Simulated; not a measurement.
**A single-molecule junction: oligo(phenylene ethynylene) of 2 rings with thiolate ends, between Au (111) faces with pyramids**

Wanted: the relaxed junction, T(E), conductance and thermopower.

Main program and level: unnamed code; DFT PBE, plane waves, PAW; relaxation of a junction, electrodes held but for their tips, in the first sound run; inputs show where later runs differ.

**1. Set-up**

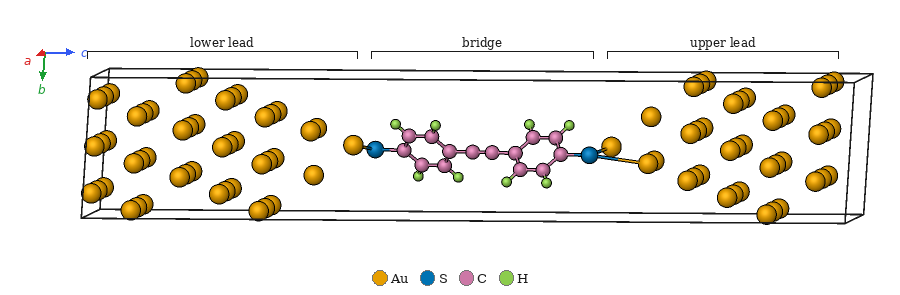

The starting structure, seen from the side, with the c axis across the page (gold orange, sulfur blue, carbon pink, hydrogen green).

The cell holds 113 atoms: 89 Au, 2 S, 14 C and 8 H. Its edges and angles: a = 8.825 Å, b = 8.825 Å, c = 43.023 Å, α = 90.0°, β = 90.0°, γ = 60.0°. Electrodes: Au (111) 3x3 face with a four-atom pyramid; the apex atoms were set 14.538 Å apart; the free molecule is Sc1ccc(C#Cc2ccc(S)cc2)cc1. Regions: lower lead, 49 atoms (49 Au); bridge, 24 atoms (2 S, 14 C and 8 H); upper lead, 40 atoms (40 Au). The structure is stacked along c, and the current runs across the ab planes.

**2. Relaxation of the scattering region**

The bridge and the electrodes' tips relax, while 81 atoms stay at the lead's spacing, so that the ends still repeat as a lead.

Input file input.yaml:

```yaml
crystal:
  lattice:
    - [8.8246926292, 0.0, 0.0]
    - [4.4123463146, 7.6424079975, 0.0]
    - [0.0, 0.0, 43.0228852962]
  atoms:
    - { symbol: Au, position: [0.5, 0.5, 0.0] }
    - { symbol: Au, position: [0.5, 0.833333333, 0.0] }
    - { symbol: Au, position: [0.5, 0.166666667, 0.0] }
    - { symbol: Au, position: [0.833333333, 0.5, 0.0] }
    - { symbol: Au, position: [0.833333333, 0.833333333, 0.0] }
    - { symbol: Au, position: [0.833333333, 0.166666667, 0.0] }
    - { symbol: Au, position: [0.166666667, 0.5, 0.0] }
    - { symbol: Au, position: [0.166666667, 0.833333333, 0.0] }
    - { symbol: Au, position: [0.166666667, 0.166666667, 0.0] }
    - { symbol: Au, position: [0.611111111, 0.611111111, 0.055825571] }
    - { symbol: Au, position: [0.611111111, 0.944444444, 0.055825571] }
    - { symbol: Au, position: [0.611111111, 0.277777778, 0.055825571] }
    - { symbol: Au, position: [0.944444444, 0.611111111, 0.055825571] }
    - { symbol: Au, position: [0.944444444, 0.944444444, 0.055825571] }
    - { symbol: Au, position: [0.944444444, 0.277777778, 0.055825571] }
    - { symbol: Au, position: [0.277777778, 0.611111111, 0.055825571] }
    - { symbol: Au, position: [0.277777778, 0.944444444, 0.055825571] }
    - { symbol: Au, position: [0.277777778, 0.277777778, 0.055825571] }
    - { symbol: Au, position: [0.722222222, 0.722222222, 0.111651141] }
    - { symbol: Au, position: [0.722222222, 0.055555556, 0.111651141] }
    - { symbol: Au, position: [0.722222222, 0.388888889, 0.111651141] }
    - { symbol: Au, position: [0.055555556, 0.722222222, 0.111651141] }
    - { symbol: Au, position: [0.055555556, 0.055555556, 0.111651141] }
    - { symbol: Au, position: [0.055555556, 0.388888889, 0.111651141] }
    - { symbol: Au, position: [0.388888889, 0.722222222, 0.111651141] }
    - { symbol: Au, position: [0.388888889, 0.055555556, 0.111651141] }
    - { symbol: Au, position: [0.388888889, 0.388888889, 0.111651141] }
    - { symbol: Au, position: [0.833333333, 0.833333333, 0.167476712] }
    - { symbol: Au, position: [0.833333333, 0.166666667, 0.167476712] }
    - { symbol: Au, position: [0.833333333, 0.5, 0.167476712] }
[... 77 atom lines left out ...]
    - { symbol: Au, position: [0.055555556, 0.722222222, 0.944174429] }
    - { symbol: Au, position: [0.055555556, 0.055555556, 0.944174429] }
    - { symbol: Au, position: [0.055555556, 0.388888889, 0.944174429] }
    - { symbol: Au, position: [0.388888889, 0.722222222, 0.944174429] }
    - { symbol: Au, position: [0.388888889, 0.055555556, 0.944174429] }
    - { symbol: Au, position: [0.388888889, 0.388888889, 0.944174429] }
kpoints:
  mp_grid: { grid: [2, 2, 1] }
scf:
  occupations: { method: fermi_dirac, width: 0.1 }
hamiltonian:
  xc: pbe
relax:
  constraints:
    - { sites: [0, 1, 2, 3, 4, 5, 6, 7, 8, 9, 10, 11, 12, 13, 14, 15, 16, 17, 18, 19, 20, 21, 22, 23, 24, 25, 26, 27, 28, 29, 30, 31, 32, 33, 34, 35, 36, 37, 38, 39, 40, 41, 42, 43, 44, 77, 78, 79, 80, 81, 82, 83, 84, 85, 86, 87, 88, 89, 90, 91, 92, 93, 94, 95, 96, 97, 98, 99, 100, 101, 102, 103, 104, 105, 106, 107, 108, 109, 110, 111, 112] }
  f_tol: 0.05
  max_steps: 35
```

Command:

```console
$ dft run input.yaml --threads 16 --pin off --max-ram 61440MiB --backend cuda --events-out ev --progress --plain --runs-dir out --max-vram 78GiB
```

Numbers of over 12 decimals in the logs are rounded to 6 here.

Log:

```text
Engine: dft, aarch64-unknown-linux-gnu
Pseudopotentials: kind: paw
Pseudopotential: Au, paw, valence charge 19, recommended cutoff 420 eV (normal), Au.paw
Pseudopotential: S, paw, valence charge 6, recommended cutoff 420 eV (normal), S.paw
Pseudopotential: C, paw, valence charge 4, recommended cutoff 420 eV (normal), C.paw
Pseudopotential: H, paw, valence charge 1, recommended cutoff 420 eV (normal), H.paw
Functional definition: PBE
  parameter kappa = 0.804
  parameter beta = 0.066725
  exchange = pbe_x(kappa = kappa, mu = beta*pi^2/3)
  correlation = pbe_c(beta = beta)
[...]
Crystal: 113 atoms, lattice volume = 2901.545 Å³
Basis set: ecut = 420 eV, 56669 PW (Γ), exchange–correlation on 120×120×576 points (8 copies of the dense FFT grid, shifted against one another)
Bands: 1061, of which v1, the nominal top of the filled ones, is band 884 counted from 1 (883 counted from 0)
Symmetry: 1 space group operations
Space group: P1 (ITA 1), of the structure as read, at distance tolerance 1.4e-4 Å
k-points: 4
Non-local potential: Au, projectors of the file, l = 0: 3, l = 1: 2, l = 2: 2, l = 3: 1
Non-local potential: S, projectors of the file, l = 0: 2, l = 1: 2, l = 2: 2
Non-local potential: C, projectors of the file, l = 0: 2, l = 1: 2, l = 2: 1
Non-local potential: H, projectors of the file, l = 0: 2, l = 1: 1
PAW form: soft (Blöchl's): semilocal exchange-correlation on the pseudo side does not see the compensation charge
PAW one-centre angular grid: Au, 590 points (default); XC on 64 Gauss nodes
PAW one-centre angular grid: S, 110 points (default); XC on 64 Gauss nodes
PAW one-centre angular grid: C, 110 points (default); XC on 64 Gauss nodes
PAW one-centre angular grid: H, 110 points (default); XC on 64 Gauss nodes
Initial density: superposition of atomic densities (neutral atoms: chi_scale 0, normalization atom), corrected by the library's trained network
Initial wavefunctions: pseudopotential atomic-orbital guess
[...]
Functional: x = pbe(κ = 0.804, μ = 0.219515), c = pbe(β = 0.066725)
SCF iter   1: F=—  HF=-1175719.614599 eV  |F-HF|=—  |Δ(HF+E_count)|=         —  Δρ=4.47e-3  dr2=3.64e1  ethr=1.77e-3  ⟨swp⟩=6.0  Hψ=15574  notcnv=0  defer=323
preconditioner: auto → LDOS  [metal: Δε(μ)=0.004 eV  Ē_g=8.942 eV  σ=0.100 eV  W_gap=0.01  n_scr=814 (ndim 8)  ℏωp=22.4 eV  f_vac=0.357  D(μ)=47.67/eV (n_scr^D=268)  β→1.0]
SCF iter   2: F=—  HF=-1175720.342058 eV  |F-HF|=—  |Δ(HF+E_count)|=   7.27e-1  Δρ=1.20e-2  dr2=8.44e1  ethr=1.77e-3  ⟨swp⟩=1.2  Hψ=4885  notcnv=0  defer=471  recentre
[...]
SCF iter  10: F=-1175718.850755 eV  HF=-1175718.850793 eV  |F-HF|=3.76e-5  |Δ(HF+E_count)|=   6.60e-5  Δρ=1.38e-5  dr2=3.98e-5  ethr=3.54e-9  ⟨swp⟩=3.0  Hψ=13371  notcnv=0
SCF 1 converged in 10 iterations: F = -1175718.850755 eV  dr2 = 3.98e-5
  greatest PAW one-centre occupation: 1.000 electrons in one spin orbital (limit 2), on the Au atom at site 81 (counted from 0), in its partial waves of l = 0
relax step   1: F+E_penalty+E_count = -1175718.85075516 eV  Δ(F+E_penalty+E_count) = +0.000e0 eV  max|allowed force component| = 1.975e0 eV/Å  Δτ_max = 0.0000 Å  (10 SCF iters, dr2 threshold 6.25e-5 eV, accepted)
[...]
preconditioner: auto → LDOS  [metal: Δε(μ)=0.022 eV  Ē_g=9.166 eV  σ=0.100 eV  W_gap=0.06  n_scr=814 (ndim 8)  ℏωp=22.4 eV  f_vac=0.360  D(μ)=43.97/eV (n_scr^D=220)  β→1.0]
[...]
SCF 2 converged in 6 iterations: F = -1175719.699432 eV  dr2 = 1.65e-5
relax step   2: F+E_penalty+E_count = -1175719.69943161 eV  Δ(F+E_penalty+E_count) = -8.487e-1 eV  max|allowed force component| = 6.143e-1 eV/Å  Δτ_max = 0.1949 Å  (6 SCF iters, dr2 threshold 1.00e-4 eV, accepted)
[...]
SCF 3 converged in 6 iterations: F = -1175720.019036 eV  dr2 = 1.13e-5
  greatest PAW one-centre occupation: 1.000 electrons in one spin orbital (limit 2), on the Au atom at site 40 (counted from 0), in its partial waves of l = 0
relax step   3: F+E_penalty+E_count = -1175720.01903607 eV  Δ(F+E_penalty+E_count) = -3.196e-1 eV  max|allowed force component| = 3.046e-1 eV/Å  Δτ_max = 0.1972 Å  (6 SCF iters, dr2 threshold 2.36e-5 eV, accepted)
[... from here on, the SCF cycles and remarks between the steps are left out ...]
relax step   4: F+E_penalty+E_count = -1175720.06970013 eV  Δ(F+E_penalty+E_count) = -5.066e-2 eV  max|allowed force component| = 1.613e-1 eV/Å  Δτ_max = 0.0833 Å  (6 SCF iters, dr2 threshold 8.98e-6 eV, accepted)
relax step   6: F+E_penalty+E_count = -1175720.08804634 eV  Δ(F+E_penalty+E_count) = -1.416e-2 eV  max|allowed force component| = 5.596e-2 eV/Å  Δτ_max = 0.0812 Å  (5 SCF iters, dr2 threshold 2.91e-5 eV, accepted)
relax step   8: F+E_penalty+E_count = -1175720.09866595 eV  Δ(F+E_penalty+E_count) = -5.916e-3 eV  max|allowed force component| = 9.962e-2 eV/Å  Δτ_max = 0.1962 Å  (9 SCF iters, accepted)
relax step  10: F+E_penalty+E_count = -1175720.10942016 eV  Δ(F+E_penalty+E_count) = -6.659e-3 eV  max|allowed force component| = 1.600e-1 eV/Å  Δτ_max = 0.1267 Å  (6 SCF iters, dr2 threshold 2.53e-5 eV, accepted)
relax step  12: F+E_penalty+E_count = -1175720.13284326 eV  Δ(F+E_penalty+E_count) = -1.030e-2 eV  max|allowed force component| = 2.137e-1 eV/Å  Δτ_max = 0.1952 Å  (7 SCF iters, dr2 threshold 1.32e-5 eV, accepted)
relax step  14: F+E_penalty+E_count = -1175720.17373797 eV  Δ(F+E_penalty+E_count) = -2.776e-2 eV  max|allowed force component| = 2.096e-1 eV/Å  Δτ_max = 0.1325 Å  (6 SCF iters, dr2 threshold 6.84e-5 eV, accepted)
relax step  16: F+E_penalty+E_count = -1175720.21480484 eV  Δ(F+E_penalty+E_count) = -1.502e-2 eV  max|allowed force component| = 1.677e-1 eV/Å  Δτ_max = 0.1951 Å  (7 SCF iters, dr2 threshold 1.01e-5 eV, accepted)
relax step  18: F+E_penalty+E_count = -1175720.23823536 eV  Δ(F+E_penalty+E_count) = -1.048e-2 eV  max|allowed force component| = 1.419e-1 eV/Å  Δτ_max = 0.1494 Å  (6 SCF iters, dr2 threshold 8.52e-6 eV, accepted)
relax step  20: F+E_penalty+E_count = -1175720.24486667 eV  Δ(F+E_penalty+E_count) = -5.530e-6 eV  max|allowed force component| = 3.453e-2 eV/Å  Δτ_max = 0.0000 Å  (5 SCF iters, accepted)
[...]
relax step  22: F+E_penalty+E_count = -1175720.24945979 eV  Δ(F+E_penalty+E_count) = -1.830e-3 eV  max|allowed force component| = 3.122e-2 eV/Å  Δτ_max = 0.1024 Å  (6 SCF iters, dr2 threshold 5.81e-6 eV, accepted)
[...]
- { symbol: C, position: [0.227271, 0.608850, 0.447500] }
    - { symbol: C, position: [0.181656, 0.610815, 0.416734] }
    - { symbol: C, position: [0.438182, 0.589697, 0.486524] }
    - { symbol: C, position: [0.488363, 0.572013, 0.513499] }
    - { symbol: C, position: [0.547327, 0.543156, 0.544303] }
    - { symbol: C, position: [0.712724, 0.521930, 0.552178] }
    - { symbol: C, position: [0.772627, 0.486781, 0.582455] }
    - { symbol: C, position: [0.670117, 0.470338, 0.606037] }
    - { symbol: C, position: [0.504857, 0.492233, 0.598234] }
    - { symbol: C, position: [0.444056, 0.528922, 0.568075] }
    - { symbol: S, position: [0.759148, 0.417214, 0.643197] }
    - { symbol: H, position: [0.534274, 0.603645, 0.382050] }
    - { symbol: H, position: [0.617856, 0.596893, 0.437251] }
    - { symbol: H, position: [0.142096, 0.610415, 0.465992] }
    - { symbol: H, position: [0.060190, 0.613636, 0.410746] }
    - { symbol: H, position: [0.792620, 0.533183, 0.534019] }
    - { symbol: H, position: [0.899877, 0.471002, 0.588399] }
    - { symbol: H, position: [0.425794, 0.478550, 0.616326] }
    - { symbol: H, position: [0.316649, 0.545146, 0.562146] }
    - { symbol: Au, position: [0.533925, 0.486353, 0.677808] }
    - { symbol: Au, position: [0.609985, 0.626796, 0.726428] }
    - { symbol: Au, position: [0.288644, 0.603017, 0.723524] }
    - { symbol: Au, position: [0.606474, 0.265370, 0.726089] }
    - { symbol: Au, position: [0.388889, 0.388889, 0.776698] }
    - { symbol: Au, position: [0.388889, 0.722222222, 0.776698] }
    - { symbol: Au, position: [0.388889, 0.055556, 0.776698] }
    - { symbol: Au, position: [0.722222, 0.388889, 0.776698] }
    - { symbol: Au, position: [0.722222, 0.722222222, 0.776698] }
    - { symbol: Au, position: [0.722222222, 0.055556, 0.776698] }
    - { symbol: Au, position: [0.055556, 0.388889, 0.776698] }
    - { symbol: Au, position: [0.055556, 0.722222222, 0.776698] }
    - { symbol: Au, position: [0.055555556, 0.055556, 0.776698] }
    - { symbol: Au, position: [0.500000, 0.500000, 0.832523288] }
    - { symbol: Au, position: [0.500000, 0.833333, 0.832523288] }
    - { symbol: Au, position: [0.500000, 0.166667, 0.832523288] }
    - { symbol: Au, position: [0.833333, 0.500000, 0.832523288] }
    - { symbol: Au, position: [0.833333333, 0.833333, 0.832523288] }
    - { symbol: Au, position: [0.833333, 0.166667, 0.832523288] }
    - { symbol: Au, position: [0.166667, 0.500000, 0.832523288] }
    - { symbol: Au, position: [0.166667, 0.833333, 0.832523288] }
    - { symbol: Au, position: [0.166667, 0.166667, 0.832523288] }
    - { symbol: Au, position: [0.611111111, 0.611111111, 0.888349] }
    - { symbol: Au, position: [0.611111, 0.944444, 0.888349] }
    - { symbol: Au, position: [0.611111, 0.277777778, 0.888349] }
    - { symbol: Au, position: [0.944444, 0.611111111, 0.888349] }
    - { symbol: Au, position: [0.944444444, 0.944444, 0.888349] }
    - { symbol: Au, position: [0.944444, 0.277777778, 0.888349] }
    - { symbol: Au, position: [0.277778, 0.611111111, 0.888349] }
    - { symbol: Au, position: [0.277778, 0.944444, 0.888349] }
    - { symbol: Au, position: [0.277778, 0.277777778, 0.888349] }
    - { symbol: Au, position: [0.722222, 0.722222222, 0.944174] }
    - { symbol: Au, position: [0.722222222, 0.055556, 0.944174] }
    - { symbol: Au, position: [0.722222, 0.388889, 0.944174] }
    - { symbol: Au, position: [0.055556, 0.722222222, 0.944174] }
    - { symbol: Au, position: [0.055555556, 0.055556, 0.944174] }
    - { symbol: Au, position: [0.055556, 0.388889, 0.944174] }
    - { symbol: Au, position: [0.388889, 0.722222222, 0.944174] }
    - { symbol: Au, position: [0.388889, 0.055556, 0.944174] }
    - { symbol: Au, position: [0.388889, 0.388889, 0.944174] }
```

Run time: 58 s. Hardware: 1 × NVIDIA GB200 with 16 threads of Arm Neoverse V2, shared host; peak memory 2.1 GiB.

This run has no spin polarisation although its electron count is odd.

Step by step (22 of 23):

| step | energy less that of the first step (eV) | largest force component (eV/Å) |
| --- | --- | --- |
| 1 | 0.0000 | 1.9747 |
| 2 | -0.8487 | 0.6143 |
| 3 | -1.1683 | 0.3046 |
| 4 | -1.2189 | 0.1613 |
| 5 | -1.2231 | 0.3222 |
| 6 | -1.2373 | 0.0560 |
| 7 | -1.2420 | 0.0385 |
| 8 | -1.2479 | 0.0996 |
| 9 | -1.2520 | 0.1591 |
| 10 | -1.2587 | 0.1600 |
| 11 | -1.2718 | 0.1355 |
| 13 | -1.2952 | 0.2615 |
| 14 | -1.3230 | 0.2096 |
| 15 | -1.3490 | 0.1450 |
| 16 | -1.3640 | 0.1677 |
| 17 | -1.3770 | 0.1244 |
| 18 | -1.3875 | 0.1419 |
| 19 | -1.3941 | 0.0344 |
| 20 | -1.3941 | 0.0345 |
| 21 | -1.3969 | 0.0762 |
| 22 | -1.3987 | 0.0312 |
| 23 | -1.3987 | 0.0314 |

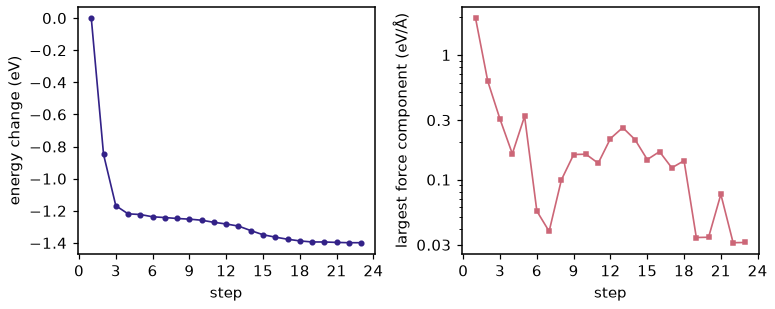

Energy and largest force along the relaxation.

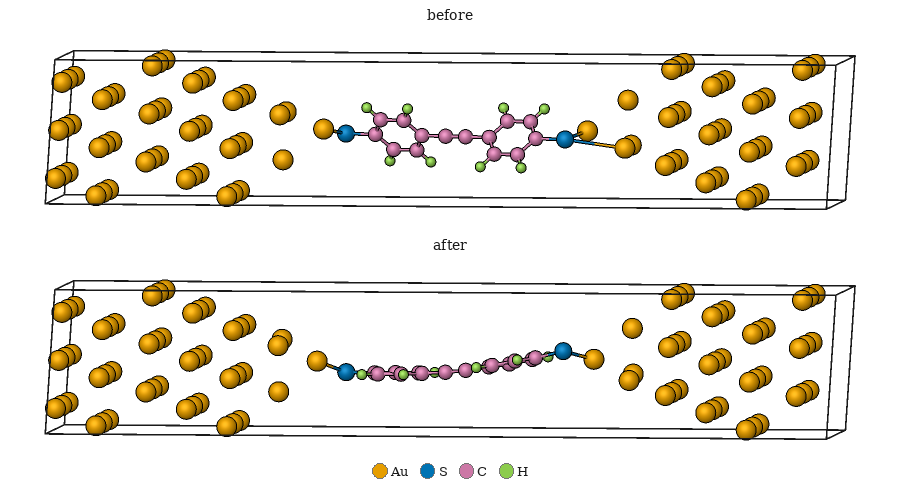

The structure before and after the relaxation, drawn at the same scale.

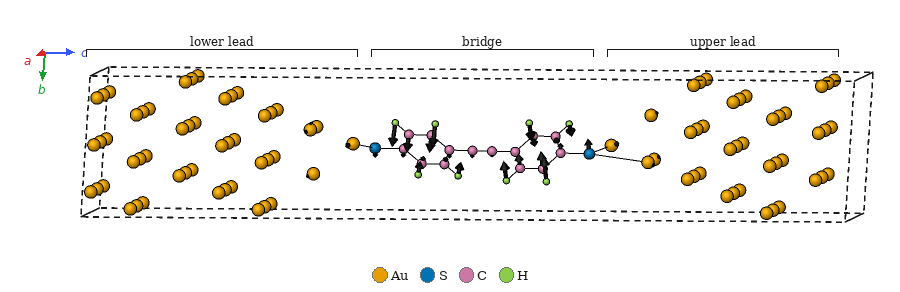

Displacements in the relaxation, scaled; the longest in the cell stands for 2.17 Å.

The atoms that moved most (Å):

| atom | dx | dy | dz | length |
| --- | --- | --- | --- | --- |
| H71 | 0.504 | -2.103 | -0.153 | 2.168 |
| H66 | 0.773 | 1.979 | -0.180 | 2.132 |
| H67 | 0.713 | 1.919 | -0.144 | 2.052 |
| H70 | 0.601 | -1.630 | -0.151 | 1.744 |
| H73 | -0.665 | 1.524 | 0.118 | 1.667 |
| C52 | 0.492 | 1.299 | -0.091 | 1.392 |
| C53 | 0.452 | 1.275 | -0.098 | 1.356 |
| C61 | 0.253 | -1.311 | -0.112 | 1.340 |

This step gave:

| Quantity | Value |
| --- | --- |
| energy at zero smearing | -1175719.5173 eV |

The largest force component on a free atom ends at 0.031 eV/Å, under the limit of 0.05. The apex atoms end 15.31 Å apart, and their nearest bridge atoms lie at 2.31 Å (Au–S) and 2.31 Å (Au–S).

[end of part 1 of 3]

[Logs are printed without paths, hosts, clocks, repeated set-up lines and the standing remarks that a program may print on its own settings, such as how far it seeks lower states.]

[Hosts, paths, dates, database ids (printed as entryN), source tags and the programs' standing remarks are cut or masked in the printed files.]
